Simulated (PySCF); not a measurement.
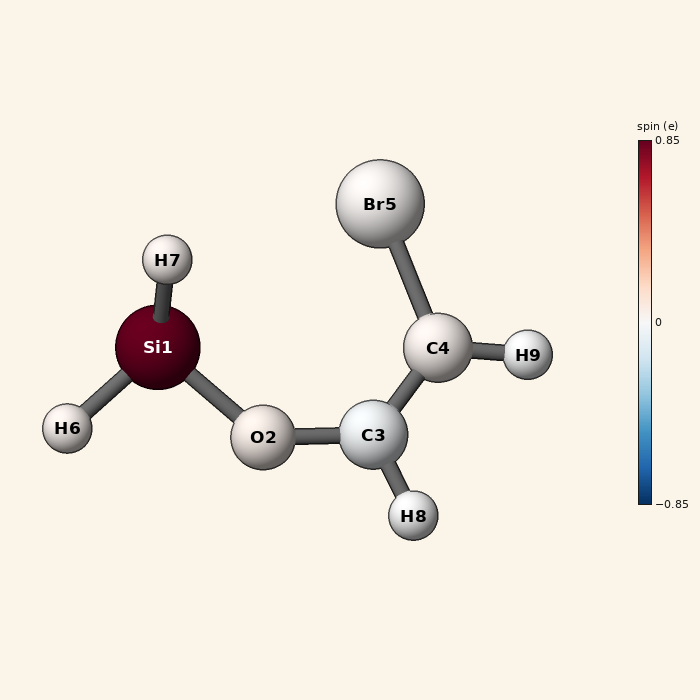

Atoms are coloured by their Mulliken spin populations. The species is neutral and a spin doublet. Computed geometry: GFN2-xTB optimisation. No frequency run is at hand to confirm it as a minimum. Method: UKS B3LYP, def2-TZVP-core on Br, pcH-1 on C H O Si, non-relativistic (PySCF 2.14.0).

**Which atom carries the largest spin population?**

Si1 (0.84 e).

**Which atom has the lowest spin population?**

C3 (−0.02 e); a negative value comes from spin polarisation.

List the Mulliken spin populations.

```
atom  value (e)
 Si1       0.84
  O2       0.05
  C3      −0.02
  C4       0.03
 Br5       0.02
  H6       0.04
  H7       0.04
  H8       0.00
  H9       0.00
```

Mulliken values depend strongly on the basis set. The geometry is semi-empirical. Around Br, Si such bond lengths and angles can be off by a tenth of an ångström or more and by several degrees, and values that hang on the shape move with them.

The PySCF run behind this (9 atoms in its input) needed 2.9 min of wall time on one thread of AMD EPYC, with a peak memory of 0.93 GiB. The host was shared with other jobs.
